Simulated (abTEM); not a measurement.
# How BP diffracts electrons along [001]

BP (space group P6₃mc, No. 186); a = 3.207 Å and c = 5.300 Å. A parallel beam of 300 keV electrons enters along [001]; the intensities behind ever thicker crystals come from a multislice simulation (abTEM) with the atoms at rest. Each diffracted beam stands for itself alone; its equivalents by symmetry are as strong.

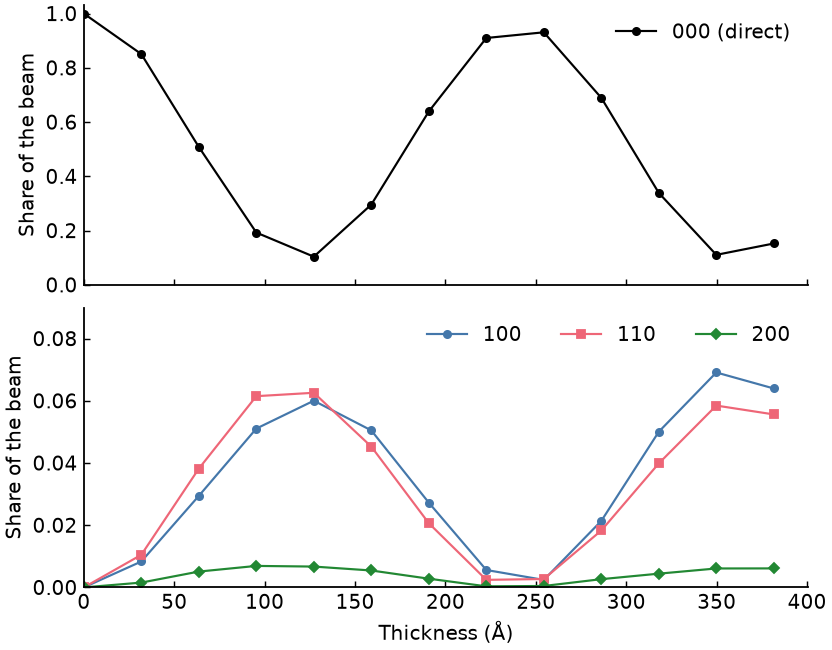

The direct beam falls to 10 % near 127 Å and is back at 93 % near 254 Å. Electrons scatter so strongly that those in the diffracted beams are scattered back again; in thick crystals intensity swings to and fro between the beams. The strongest diffracted beam, 100, reaches 6.9 % at 350 Å. The potential includes the change by bonding. With free atoms instead, the largest difference among the thicknesses shown is on 000 at 382 Å: 22.5 instead of 15.2 %. This is not the usual form of BP, which has the space group F4̄3m.

The run (abTEM, diffraction pattern, BP) took 12 s on 1 thread of Arm Neoverse N1, shared host.
